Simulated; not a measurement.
## Electronic structure of BrFH3NSi2 (SMILES F[SiH2]N[Si]Br) in real space

Input file:

```
crystal:
  periodic: [false, false, false]
  atoms:
    - symbol: Br
      position_ang: [-0.954321, -2.705998, -1.031224]
    - symbol: F
      position_ang: [2.180861, 1.875829, -1.747630]
    - symbol: N
      position_ang: [1.380923, -0.738823, -1.293528]
    - symbol: Si
      position_ang: [2.679016, 0.417974, -1.219727]
    - symbol: Si
      position_ang: [0.463163, -1.289159, 0.077690]
    - symbol: H
      position_ang: [3.782941, 0.001384, -2.116611]
    - symbol: H
      position_ang: [3.066852, 0.551525, 0.204030]
    - symbol: H
      position_ang: [1.133781, -1.094723, -2.218248]
basis:
  gaussian: {orbitals: def2-TZVPD}
hamiltonian: {xc: pbe0}
output: {forces: true, orbitals: {seedname: orbitals}}
```

Command:

```sh
dft run input.yaml --threads 2 --pin off --max-ram 4350MiB --events-out events.jsonl --progress --plain --runs-dir runs
```

Geometry: PBE0-D3(BJ)/pcseg-1.

Method: isolated molecule in a Gaussian basis; Kohn-Sham density functional theory, functional PBE0.

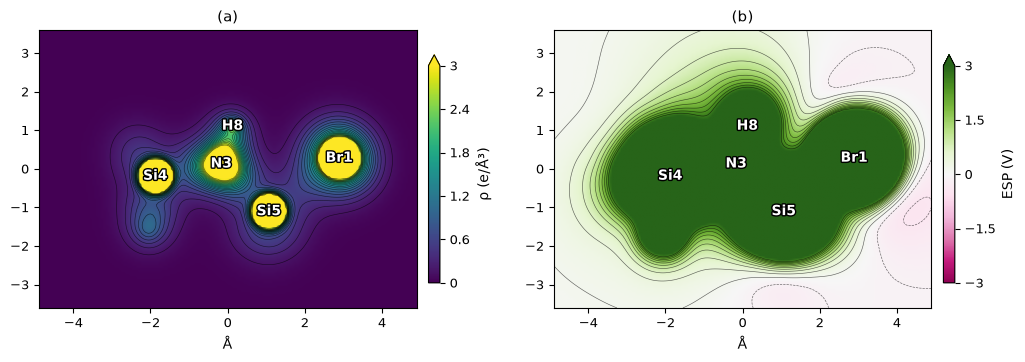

Figure 1. (a) total electron density; (b) molecular electrostatic potential on the plane of atoms Br1, Si5 and N3.

### Interpret the plot.

- The section cuts through Br, N, Si and H sites.
- Si–N (1.74 Å): the density is about 1.1 e/Å³ at the midpoint.
- Si–Br (2.29 Å): the density is about 0.69 e/Å³ at the midpoint, with its minimum of 0.54 e/Å³ about 0.8 Å from Si.
- N–H (1.02 Å): the density is about 2.8 e/Å³ at the midpoint.
- In this plane, outside the dense part of the molecule, the potential is most negative (−0.5 V) near Br1.

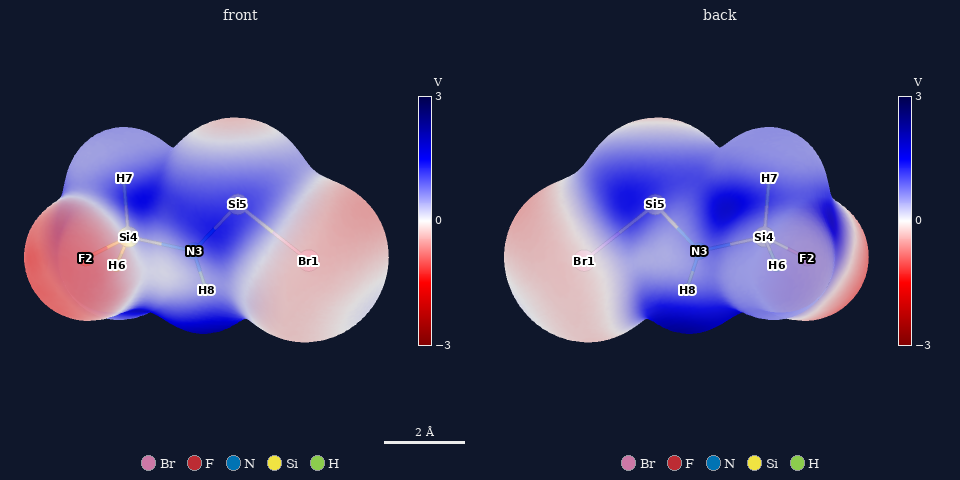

Figure 2. The molecular electrostatic potential painted on the density surface at 0.002 e/bohr³, seen from the front and from behind; red is negative and blue positive.

### Describe the electrostatic potential map.

The most negative region (about −0.9 V) lies over F2, the most positive (about +2.2 V) over H8.

### How polar is the molecule by this calculation?

Its dipole moment is 1.68 D.

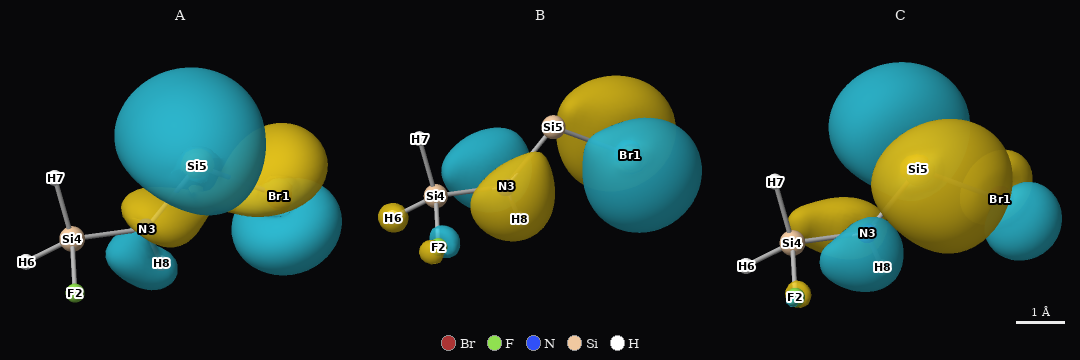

Figure 3. Three frontier orbitals at ±0.08 Å⁻³ᐟ² (yellow and cyan are the two phases), in no order.

### Which picture is the HOMO−1, the HOMO and the LUMO?

B is the HOMO−1 (−8.59 eV). By Hirshfeld shares it lies mainly on Br1 (about 70 %) and N3 (about 15 %); largely a lone pair of Br1. A is the HOMO (−7.45 eV). It lies mainly on Si5 (about 60 %), Br1 (about 30 %) and N3 (about 5 %). C is the LUMO (−2.25 eV). It lies mainly on Si5 (about 75 %), Br1 (about 10 %) and N3 (about 10 %).

### What is the HOMO–LUMO gap?

5.20 eV between the orbital energies.

The run behind this (8 atoms in its input) took 23 s on 2 threads of Arm Neoverse N1. The host was shared with other jobs. The program was a development build.
